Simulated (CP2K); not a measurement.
# Chloroform: bond lengths and angles

Chloroform (CHCl₃), its geometry optimised with PBE in CP2K. Hydrogen atoms carry no label.

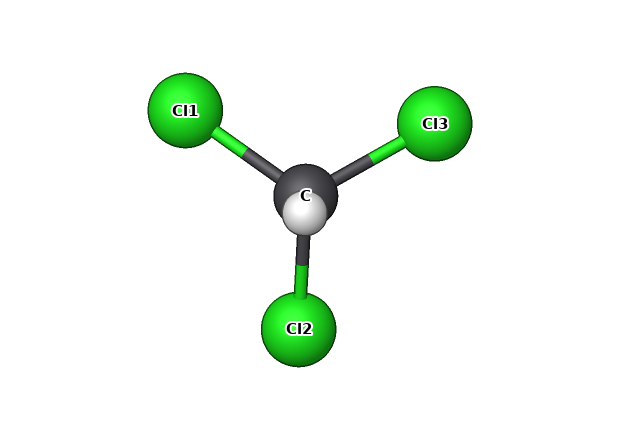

The atoms other than hydrogen don't lie in one plane. All three bonds without hydrogen measure 1.780 Å.

| bond | length (Å) |
| --- | --- |
| Cl1–C | 1.780 |
| C–Cl2 | 1.780 |
| C–Cl3 | 1.779 |

| angle | degrees |
| --- | --- |
| Cl1–C–Cl2 | 111.2 |
| Cl1–C–Cl3 | 111.3 |
| Cl2–C–Cl3 | 111.2 |

Run time: 19 s on 2 threads of Arm Neoverse V2, shared host (CP2K, relaxation, PBE, CHCl3, 5 atoms, basis TZV2P-MOLOPT).
